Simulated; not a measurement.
# Structure: MoSi₂P₄ bilayer

MoSi₂P₄ bilayer; a = 3.380 Å in the plane. The picture shows the structure after relaxing cell and atoms with PBEsol with D3(BJ) dispersion.

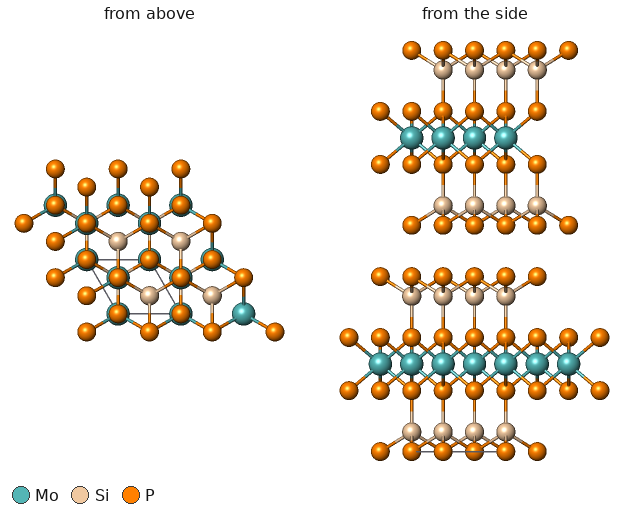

Two layers lie on one another. The gap between them, from the highest nuclei of one to the lowest of the next, measures 2.76 Å, and no bonds cross it. The closest atoms on its two sides are 3.38 Å apart. Each Mo has six P neighbours, 2.42 Å away, at the corners of a trigonal prism. Around each Si lie four P, 2.22–2.23 Å away. Seen from above, the lower neighbours of Mo hide right under the upper ones, as in any trigonal prism that stands upright.

Measured cost: 2.1 min on 8 threads of AMD EPYC 7B13 (Zen 3), shared host (cell relaxation, PBEsol-D3(BJ), Si2MoP4, 14 atoms, k-mesh 12×12×1, cutoff 420 eV).
